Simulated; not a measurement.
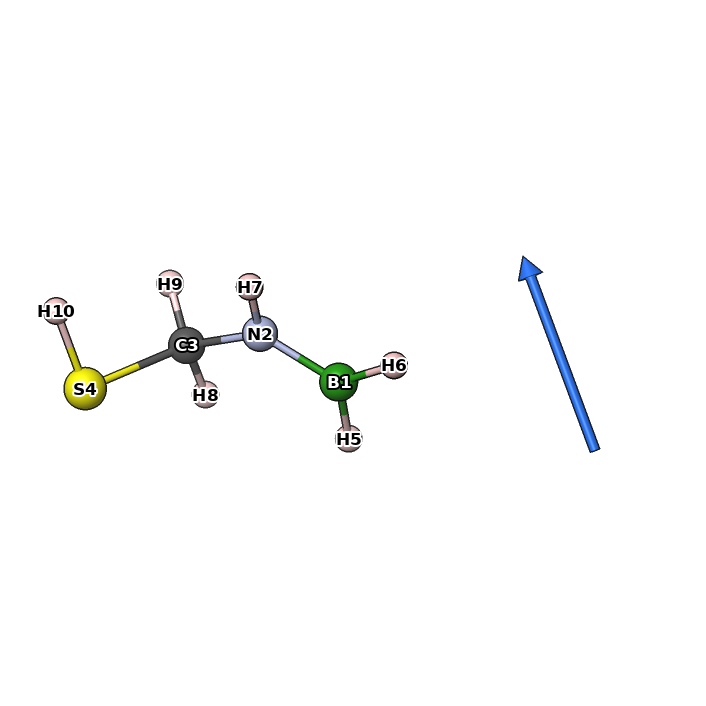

The arrow beside the molecule shows the direction of the dipole moment, from the negative to the positive end (its length means nothing). The geometry was computed by an optimisation with PBE0-D4/def2-TZVP. Level of theory: RKS PBE-D4/def2-TZVPP.

Question: How large is the dipole moment?

Answer: 2.18 D; it points from the side of H5 to the side of H9, H10 (the outermost atoms at the two ends).

The PBE-D4/def2-TZVPP single point behind this (10 atoms in its input) took 4 s of wall time on 2 threads of Intel Xeon Platinum 8375C. The host was shared, so the time is rough. The program was a development build.
